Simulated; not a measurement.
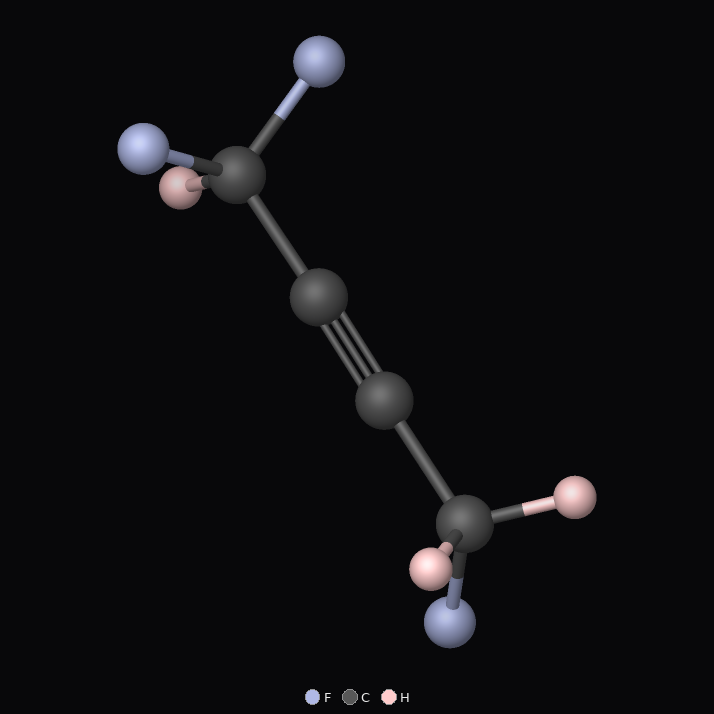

The picture shows the input geometry.

Input:

```yaml
crystal:
  periodic: [false, false, false]
  atoms:
    - {symbol: F, position_ang: [-2.851618, -0.161909, 0.167033]}
    - {symbol: C, position_ang: [-1.841721, 0.643072, 0.647031]}
    - {symbol: C, position_ang: [-0.541988, 0.186122, 0.191709]}
    - {symbol: C, position_ang: [0.545756, -0.168113, -0.169047]}
    - {symbol: C, position_ang: [1.836926, -0.648168, -0.641347]}
    - {symbol: F, position_ang: [2.474943, 0.312071, -1.354116]}
    - {symbol: F, position_ang: [2.637635, -0.978208, 0.401287]}
    - {symbol: H, position_ang: [-1.882189, 0.629822, 1.740564]}
    - {symbol: H, position_ang: [-2.022689, 1.665060, 0.300008]}
    - {symbol: H, position_ang: [1.728146, -1.530851, -1.280021]}
basis:
  gaussian: {orbitals: "6-31G*"}
hamiltonian: {xc: {name: r2SCAN}, dispersion: d3bj}
md: {timestep: 0.5 fs, n_steps: 50, ensemble: nve, temperature: 1000, initial_velocities: maxwell_boltzmann, seed: 435}
```

Command:

```sh
dft run in.yaml --threads 4 --pin off --events-out ev --progress --plain --max-ram 10444MiB
```

What the program printed (its end):

```
mean field -12338.14022552 eV, -453.4182901959 hartree, gradient 2.7e-5 eV, S^2 0.000000; 1 other end points of the search recorded, 0 dependent functions left out
the calculation of the forces begins
reference -12338.14023095 eV, -453.4182903956 hartree; 27, 27 occupied and 84, 84 virtual orbitals, 1164 factors
md step    50: t =    25.00 fs  T =   562.2 K  F+E_penalty+E_count = -12338.18526382 eV  E_kin = 0.581409 eV  conserved = -12337.60385459 eV  (52 SCF iters)
Total energy: -12338.18526925 eV, -453.4199455227 hartree
Atom 0 at    -2.901102    -0.174936     0.124282 Å, force     0.371407    -0.578458     0.200563 eV/Å
Atom 1 at    -1.873212     0.552803     0.715772 Å, force    -0.502495     1.511213    -0.529737 eV/Å
Atom 2 at    -0.537381     0.239934     0.152480 Å, force     0.208561    -0.103191     0.902037 eV/Å
Atom 3 at     0.645805     0.048347    -0.110917 Å, force    -1.575773    -0.288281     0.477641 eV/Å
Atom 4 at     1.837024    -0.623886    -0.577784 Å, force     0.956501     1.446793    -0.221759 eV/Å
Atom 5 at     2.480056     0.291243    -1.485646 Å, force    -0.179842    -1.622266     1.541999 eV/Å
Atom 6 at     2.655180    -1.065420     0.455676 Å, force    -0.166271     1.132616    -0.755267 eV/Å
Atom 7 at    -1.977056     0.535967     1.824968 Å, force     0.539164    -0.736688    -0.473219 eV/Å
Atom 8 at    -2.163336     1.598799     0.483853 Å, force     0.602732    -0.053105    -0.086828 eV/Å
Atom 9 at     1.596274    -1.523111    -1.090297 Å, force    -0.253984    -0.708632    -1.055431 eV/Å
Dipole moment:    -0.240489     0.044498     0.198551 e Å
```

The run converged.

Timing: the run behind this (10 atoms in its input) took 96 s of wall time on 4 threads of Arm Neoverse V2. The host was shared, so the time is rough. The program was a development build.
